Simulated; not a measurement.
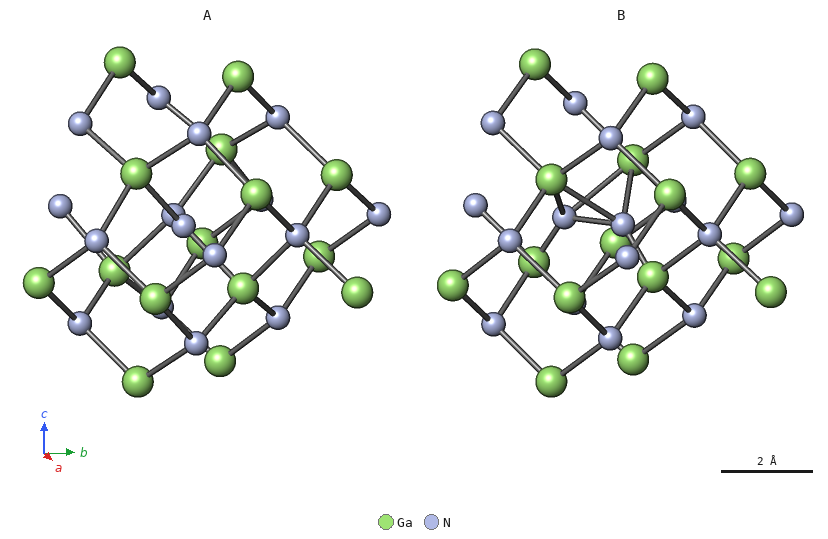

Two geometries of a defect cell of composition Ga₃₂N₃₃ (cell charge +1), drawn at one scale. One is the start of a relaxation, the other its converged end. A ball-and-stick model of the atoms within 4.2 Å of the atom that moves most (axes of the cell of the calculation (origin shifted)), seen slightly off an axis.

Theory: DFT, PBEsol, PAW, plane waves. Set-up: plane-wave cutoff 420 eV; k-point mesh 1 × 1 × 1; mesh shifted by (0.25, 0.25, 0.25); no spin polarisation; atoms relaxed in a fixed cell; force threshold 0.03 eV/Å; at most 80 steps.

**Which of the two is the end point?**

Structure A is the relaxed one. Over 12 geometry steps the energy falls by 14.272 eV per cell of the calculation. Largest force component: 28 eV/Å at the start, 0.0068 eV/Å at the end. The largest move is that of an N atom, 0.59 Å roughly along −b. Largest moves by element: N 0.59 Å, Ga 0.34 Å. The lattice vectors keep their values. Among the contacts that change: Ga–N 2.075 → 2.682 Å, Ga–N 1.361 → 1.931 Å, Ga–N 2.124 → 2.669 Å, N–N 1.584 → 1.266 Å. Bond angles that change, for instance: Ga–N–N 67.9° → 112.5°, Ga–N–N 67.8° → 111.4°, N–Ga–N 118.2° → 99.6°. Cost: 16 s on 1 × NVIDIA GB300 Max-Q with 8 threads of Arm Neoverse-V2, peak memory 1.9 GiB.

Limits of the set-up: the cell is charged, on a uniform background, and energies carry no finite-size correction.
